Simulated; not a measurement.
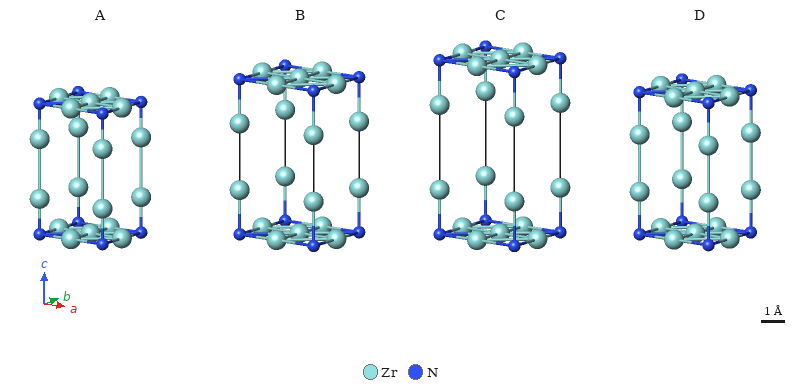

4 geometries from one relaxation of a crystal of Zr5N (a generated structure, set up in P6/mmm) (coarse preliminary run), in shuffled order. The picture is a ball-and-stick view of the cell of the calculation, seen slightly off an axis.

These are results of DFT PBE, scalar-relativistic, plane waves, PAW, not measurements. Set-up: plane-wave cutoff 420 eV; k-point mesh 6 × 6 × 4; occupations gaussian; smearing width 0.1 eV; no spin polarisation; cell and atoms relaxed; force threshold 0.04 eV/Å; at most 70 steps.

### Put them in the order of the run, from the start to the converged end.

A, D, B, C. They are steps 0, 2, 4, 12, at +3004 meV per atom, +473 meV per atom, +122 meV per atom relative to the last. The largest moves relative to the cell, 0.12 Å, are those of Zr atoms. N stays in place. Cell: a = b 4.524 → 5.379 Å (+18.9 %), c 5.812 → 7.738 Å (+33.2 %). Volume +88.2 %. Near-neighbour distances that change, for instance: Zr–Zr 2.657 → 3.772 Å, Zr–Zr 3.155 → 3.967 Å, Zr–Zr 2.758 → 3.341 Å, N–Zr 2.262 → 2.689 Å. Near contacts open: Zr–Zr (2.66 → 3.77 Å). The space group stays P6/mmm (No. 191). Over 10 accepted moves (12 points after the start) the energy falls by 3004 meV per atom. The largest force component goes from 25 to 0.0072 eV/Å. The pressure goes from 110.17 to 0.10 GPa. The SCF was repeated twice at an unchanged geometry on a basis and grid sized afresh for the cell, which shifted the energy by 78.8 meV per atom at most. The run took 80 s on 1 thread of Intel(R) Xeon(R) Platinum 8375C CPU @ 2.90GHz (Ice Lake), on a shared host, peak memory 0.54 GiB.
